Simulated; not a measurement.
Si₂H₅O: several calculations on one system

### Relaxation

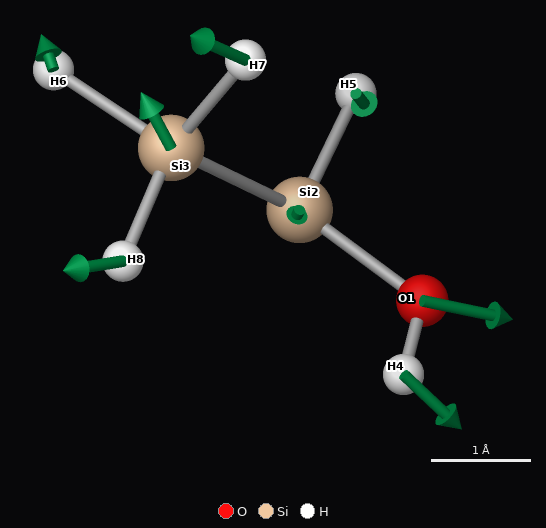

This is a relaxation of Si2H5O (multiplicity 2) (coarse preliminary run). The starting structure is drawn; green arrows show the displacements, magnified 10 times. The two geometries are superimposed by the best rigid fit.

Style: ball-and-stick. Shown from a free direction.

All numbers below come from UKS PBE-D4/def2-SVP.

The input:
```yaml
crystal:
  periodic: [false, false, false]
  atoms:
    - {symbol: O, position_ang: [-0.930400, 0.870900, -1.664800]}
    - {symbol: Si, position_ang: [0.091300, 1.135400, -0.427900]}
    - {symbol: Si, position_ang: [0.263900, -0.736900, 0.893200]}
    - {symbol: H, position_ang: [-1.780700, 0.564500, -1.467600]}
    - {symbol: H, position_ang: [1.410400, 1.531100, -1.008600]}
    - {symbol: H, position_ang: [1.162900, -0.435100, 2.079900]}
    - {symbol: H, position_ang: [0.890000, -1.879600, 0.147300]}
    - {symbol: H, position_ang: [-1.015300, -1.107300, 1.392700]}
basis:
  gaussian: {orbitals: def2-SVP}
magnetization: {spin_polarized: true, initial_magnetization: 1}
hamiltonian: {xc: pbe, dispersion: d4}
relax: {f_tol: 0.03, max_steps: 250}
```

What happened in the run?

The atom that moves furthest after the best rigid fit is O1 (0.11 Å). Largest moves by element: O 0.11 Å, H 0.10 Å, Si 0.07 Å. Some distances before and after: Si3–H8 1.422 → 1.507 Å, O1–Si2 1.626 → 1.696 Å, Si2–Si3 2.298 → 2.363 Å, O1–H4 0.925 → 0.974 Å. Among the angles between lasting bonds that change: Si2–O1–H4 118.0° → 114.0°, O1–Si2–H5 107.6° → 104.3°, Si2–Si3–H7 111.5° → 114.3°. The optimiser took 8 steps.

### Relaxation

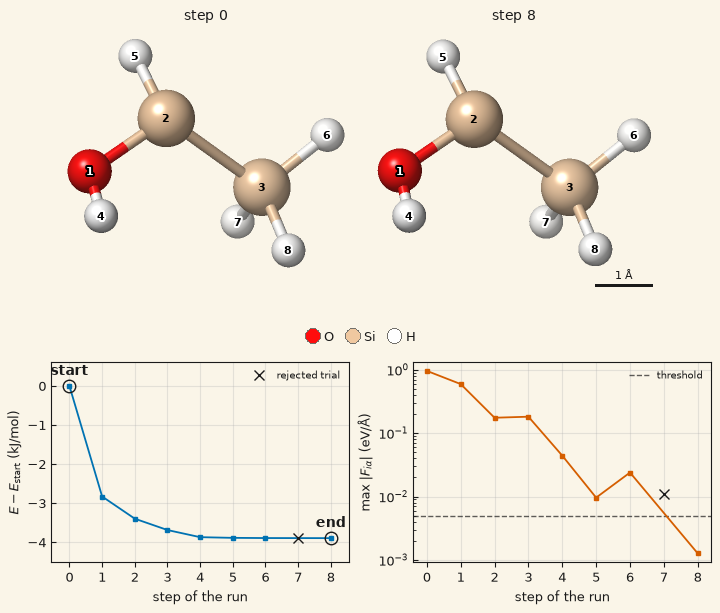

First and last geometry of a relaxation of Si2H5O (multiplicity 2), with the history of the run. The picture is a ball-and-stick view, seen at a tilt.

The calculation used UKS PBE0-D4/def2-TZVP.

The input:
```yaml
crystal:
  periodic: [false, false, false]
  atoms:
    - {symbol: O, position_ang: [-0.935240, 0.929324, -1.757526]}
    - {symbol: Si, position_ang: [0.083218, 1.157990, -0.420872]}
    - {symbol: Si, position_ang: [0.314033, -0.771245, 0.924028]}
    - {symbol: H, position_ang: [-1.826484, 0.610514, -1.527343]}
    - {symbol: H, position_ang: [1.400937, 1.578601, -1.024725]}
    - {symbol: H, position_ang: [1.201579, -0.429835, 2.092440]}
    - {symbol: H, position_ang: [0.894575, -1.965116, 0.204178]}
    - {symbol: H, position_ang: [-1.040518, -1.167233, 1.454020]}
basis:
  gaussian: {orbitals: def2-TZVP}
magnetization: {spin_polarized: true, initial_magnetization: 1}
hamiltonian: {xc: pbe0, dispersion: d4}
relax: {f_tol: 0.005, max_steps: 200}
```

> What do the curves and the structures tell?

It converged. O1 moves most after the best rigid fit: 0.042 Å. Largest moves by element: O 0.042 Å, H 0.027 Å, Si 0.025 Å. Near-neighbour distances that change, for instance: O1–Si2 1.696 → 1.657 Å, Si2–H5 1.509 → 1.490 Å, Si2–Si3 2.363 → 2.344 Å, O1–H4 0.974 → 0.959 Å. Among the angles between lasting bonds that change: Si2–O1–H4 114.0° → 116.9°. After 7 accepted moves (8 points after the start) the energy has fallen by 3.89 kJ/mol. Largest force component: 0.96 eV/Å at the start, 0.0013 eV/Å at the end. The line search rejected the trial step at point 7 of the run, counted from 0. The run took roughly 110 core-seconds on a shared host.

### Scan

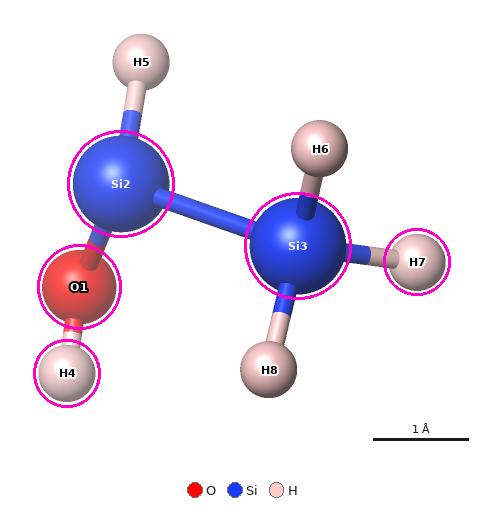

Energy scan for Si₂H₅O (multiplicity 2), in which the Si3–H7 distance and the H4–O1–Si2–Si3 dihedral angle are varied on a grid, with the rest of the molecule carried along rigidly. The picture shows the minimum geometry. The ringed atoms are those of the scanned coordinate. Style: ball-and-stick. Shown from a free direction.

Single-point energies from the program with CCSD(T) in the def2-TZVPP basis, on geometries moved rigidly from the minimum at PBE0-D4/def2-TZVP. Coupled cluster with a frozen core. Energies are counted from the PBE0-D4/def2-TZVP minimum geometry at the same level.

```xyz
8

O    -0.9291    0.9384   -1.7171
Si    0.0904    1.1340   -0.4250
Si    0.3142   -0.7742    0.9176
H    -1.8059    0.5984   -1.5303
H     1.3787    1.5823   -1.0244
H     1.1900   -0.4268    2.0690
H     0.8839   -1.9604    0.2167
H    -1.0302   -1.1487    1.4376
```

### Give the energy at each point on a grid with rows 1.223, 1.378, 1.604, 1.869, 2.162 and columns −123.7, −51.7, 20.3, 92.3, 164.3 (Si3–H7 distance (Å); H4–O1–Si2–Si3 dihedral angle (°)).

Rows: Si3–H7 distance (Å); columns: H4–O1–Si2–Si3 dihedral angle (°); values in kJ/mol.

```
       −123.7  −51.7   20.3   92.3  164.3
1.223    93.0  100.9   92.2   92.3   94.4
1.378    15.6   23.3   14.7   15.0   17.2
1.604    14.3   21.6   13.2   13.8   16.3
1.869    78.0   85.1   76.7   77.8   80.5
2.162   163.9  171.0  162.5  164.0  167.2
```

In pairs of (Si3–H7 distance (Å); H4–O1–Si2–Si3 dihedral angle (°)): the lowest computed point lies at (1.604, 20.3) (13.2 kJ/mol), the highest at (2.162, −51.7) (171.0 kJ/mol). ⟨S²⟩ varies from 0.76 to 0.92, a sign that the unrestricted solution changes its character.

### Energy map

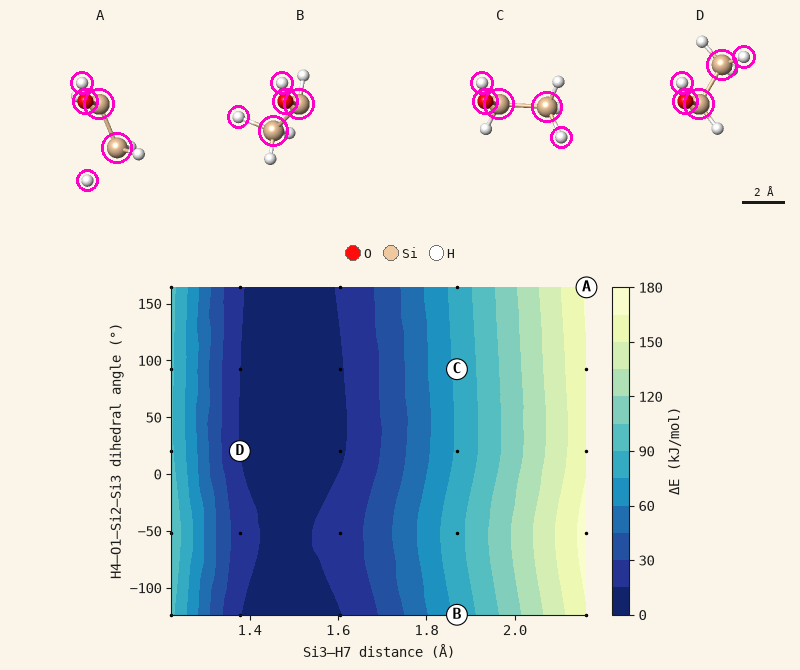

Energy scan for Si₂H₅O (multiplicity 2), in which one Si–H bond length and one H–O–Si–Si dihedral angle are varied on a grid, with the rest of the molecule carried along rigidly. The map is interpolated between the computed points (dots). The lettered frames are marked on it. Style: ball-and-stick. Shown almost along the central bond, with a slight tilt. The ringed atoms are those of the scanned coordinates.

Single-point energies from the program with CCSD(T) in the def2-TZVPP basis, on geometries moved rigidly from the minimum at PBE0-D4/def2-TZVP. Coupled cluster with a frozen core. Energies are counted from the PBE0-D4/def2-TZVP minimum geometry at the same level.

Q: What does the map show?

A: In pairs of (Si3–H7 distance (Å); H4–O1–Si2–Si3 dihedral angle (°)): the lowest computed point lies at (1.604, 20.3) (13.2 kJ/mol), the highest at (2.162, −51.7) (171.0 kJ/mol). ⟨S²⟩ varies from 0.76 to 0.92, a sign that the unrestricted solution changes its character. The frames lie at A (2.162, 164.3): 167.2 kJ/mol, B (1.869, −123.7): 78.0 kJ/mol, C (1.869, 92.3): 77.8 kJ/mol, D (1.378, 20.3): 14.7 kJ/mol.

The computed points:

Rows: Si3–H7 distance (Å); columns: H4–O1–Si2–Si3 dihedral angle (°); values in kJ/mol.

```
       −123.7  −51.7   20.3   92.3  164.3
1.223    93.0  100.9   92.2   92.3   94.4
1.378    15.6   23.3   14.7   15.0   17.2
1.604    14.3   21.6   13.2   13.8   16.3
1.869    78.0   85.1   76.7   77.8   80.5
2.162   163.9  171.0  162.5  164.0  167.2
```
